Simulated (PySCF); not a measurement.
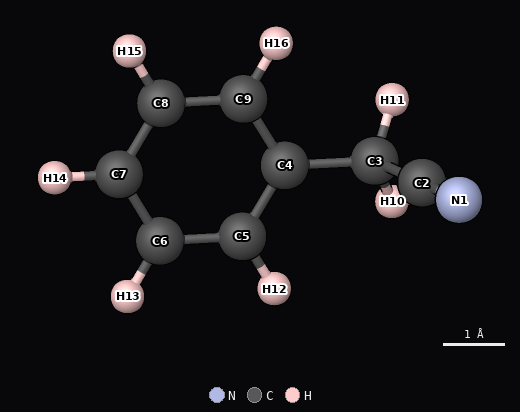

Figure 1. The structure (ball-and-stick view, seen at a tilt; atoms are numbered from 1 in the order of the input). Bond lengths as drawn: C–C 1.39 to 1.51 Å, C–H 1.08 to 1.09 Å and C–N 1.15 Å.

NMR shielding calculation, with input and output: C₈H₇N

The run: NMR shielding calculation of C₈H₇N (Benzyl Cyanide). Method and program: GIAO KT3/pcSseg-2 NMR shielding, non-relativistic, gas phase (PySCF 2.14.0).

The geometry comes from this level: PBE0-D3(BJ)/def2-TZVP. Figures and captions count atoms from 1; the log counts them from 0 in places.

**Input file**
```
{"job": {"kind": "nmr", "xc": "KT3", "basis": "pcSseg-2", "pop": false}, "charge": 0, "multiplicity": 1}
N      3.344252    -0.205352     1.644197
C      2.715473    -0.265659     0.683958
C      1.912353    -0.339966    -0.529593
C      0.445171    -0.100282    -0.263293
C     -0.401912    -1.166923     0.007884
C     -1.746087    -0.946706     0.265847
C     -2.252903     0.343989     0.255296
C     -1.411020     1.412820    -0.014040
C     -0.067417     1.190782    -0.271667
H      2.065104    -1.325467    -0.977225
H      2.300097     0.397044    -1.237936
H     -0.007362    -2.177492     0.019224
H     -2.398663    -1.786247     0.474874
H     -3.303644     0.516952     0.455797
H     -1.801251     2.423747    -0.024902
H      0.589717     2.028940    -0.478456
```

The first line tells a small driver script what to run in PySCF; the rest is the geometry in Å.

Machine: 2 CPU threads, shared host.

Launch command:
```bash
OMP_NUM_THREADS=2 python <driver script> task.json out
```

**Output**
```
coarse grid: 14096 points
cycle   1  E = -369.7484663072  dE =  1.211e+00  |g| = 6.559e-01  |ddm| = 4.416e+00
cycle   2  E = -369.3657748506  dE =  3.827e-01  |g| = 1.399e+00  |ddm| = 2.109e+00
cycle   3  E = -369.8178070770  dE = -4.520e-01  |g| = 4.258e-01  |ddm| = 1.599e+00
cycle   4  E = -369.8612815323  dE = -4.347e-02  |g| = 6.600e-02  |ddm| = 2.983e-01
cycle   5  E = -369.8621487823  dE = -8.672e-04  |g| = 3.014e-02  |ddm| = 8.965e-02
cycle   6  E = -369.8623243308  dE = -1.755e-04  |g| = 1.471e-02  |ddm| = 3.240e-02
cycle   7  E = -369.8623804484  dE = -5.612e-05  |g| = 4.276e-03  |ddm| = 1.343e-02
cycle   8  E = -369.8623857818  dE = -5.333e-06  |g| = 6.265e-04  |ddm| = 4.391e-03
final grid: 138264 points
cycle   9  E = -369.8775768061  dE = -5.274e-04  |g| = 4.472e-03  |ddm| = 5.984e-01
cycle  10  E = -369.8775709197  dE =  5.886e-06  |g| = 6.209e-03  |ddm| = 9.982e-03
cycle  11  E = -369.8775759744  dE = -5.055e-06  |g| = 4.103e-03  |ddm| = 6.858e-03
cycle  12  E = -369.8775796201  dE = -3.646e-06  |g| = 9.903e-04  |ddm| = 2.609e-03
cycle  13  E = -369.8775798467  dE = -2.266e-07  |g| = 2.117e-04  |ddm| = 9.215e-04
cycle  14  E = -369.8775798562  dE = -9.535e-09  |g| = 1.084e-04  |ddm| = 2.554e-04
cycle  15  E = -369.8775798596  dE = -3.388e-09  |g| = 2.422e-05  |ddm| = 1.028e-04
cycle  16  E = -369.8775798598  dE = -1.578e-10  |g| = 7.205e-06  |ddm| = 2.421e-05
```

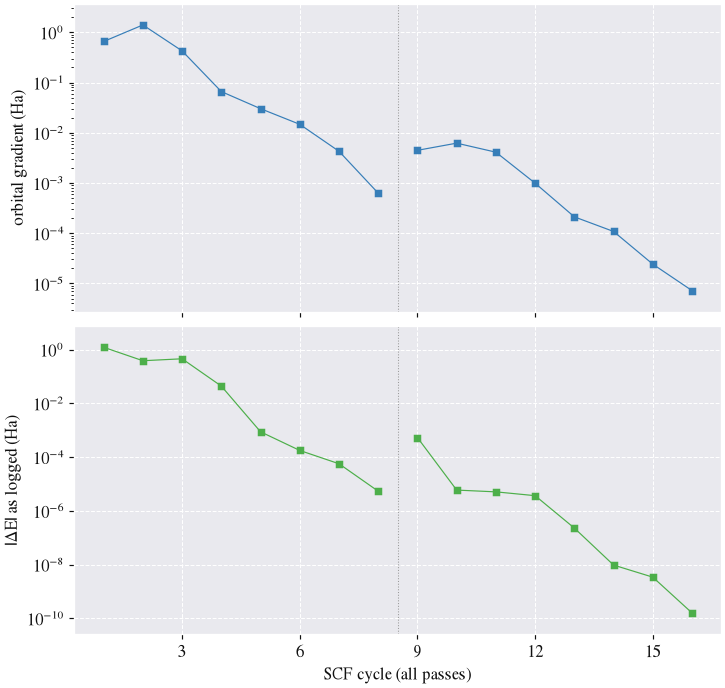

Figure 2. Convergence of the self-consistent field: orbital gradient and size of the energy change against the SCF cycle. The dotted line marks the change from a coarse to the final integration grid. The first 8 cycles use a coarse grid, the final grid takes over at cycle 9, and the field converges after 16 cycles in all.

```
converged SCF energy = -369.8775798598

GIAO shielding tensors (ppm)
atom      isotropic    diamagn.    paramagn.     s11        s22        s33       span
  0 N      -13.980     334.313    -348.292   -168.436   -159.390    285.887    454.323
  1 C       69.784     262.701    -192.917    -41.078    -39.009    289.438    330.516
  2 C      155.807     243.009     -87.203    143.902    148.363    175.155     31.253
  3 C       52.326     263.349    -211.023    -45.494     38.149    164.322    209.816
  4 C       55.808     261.725    -205.916    -43.128     50.843    159.709    202.837
  5 C       55.868     258.008    -202.140    -47.909     45.741    169.773    217.682
  6 C       57.022     257.641    -200.619    -46.858     45.044    172.878    219.737
  7 C       55.846     258.125    -202.279    -48.043     45.700    169.881    217.924
  8 C       55.761     261.703    -205.943    -43.427     50.043    160.667    204.095
  9 H       28.103      28.020       0.084     24.202     27.462     32.646      8.444
 10 H       28.047      27.983       0.064     24.269     27.285     32.586      8.317
 11 H       24.299      33.986      -9.687     20.912     23.277     28.707      7.795
 12 H       24.184      29.714      -5.530     21.000     24.313     27.239      6.239
 13 H       24.239      28.137      -3.897     21.210     24.456     27.052      5.842
 14 H       24.174      29.777      -5.603     20.988     24.297     27.238      6.250
 15 H       24.265      34.018      -9.753     20.873     23.206     28.717      7.844
```

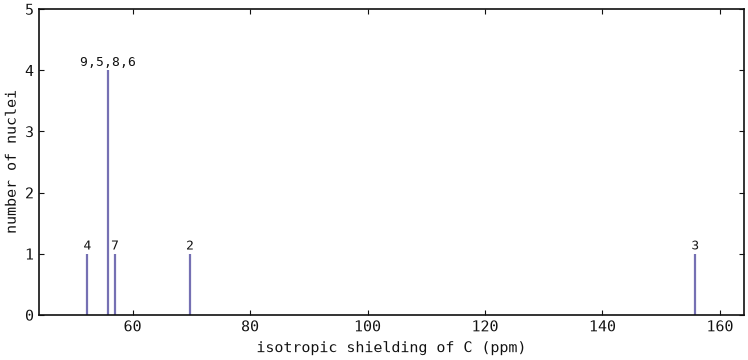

Figure 3. Isotropic shieldings of the carbon nuclei in this fixed geometry, labelled by atom number; shielding grows to the right, so chemical shift grows to the left. The least shielded is C4 (52.3 ppm), the most shielded C3 (155.8 ppm).

**Key numbers**

| quantity | value |
| --- | --- |
| outcome | converged |
| total energy | −369.877580 hartree |
| HOMO | −6.63 eV |
| LUMO | −1.61 eV |
| dipole moment | 4.03 D |
| isotropic shielding, N | −14.0 ppm |
| isotropic shielding, C | 52.3 to 155.8 ppm |
| isotropic shielding, H | 24.2 to 28.1 ppm |
| wall time | 4.1 min (CPU time 7.3 min) |
| peak memory | 2.1 GiB |

Hardware: 2 threads of Intel Xeon at 2.5 GHz. The machine was shared with other jobs.
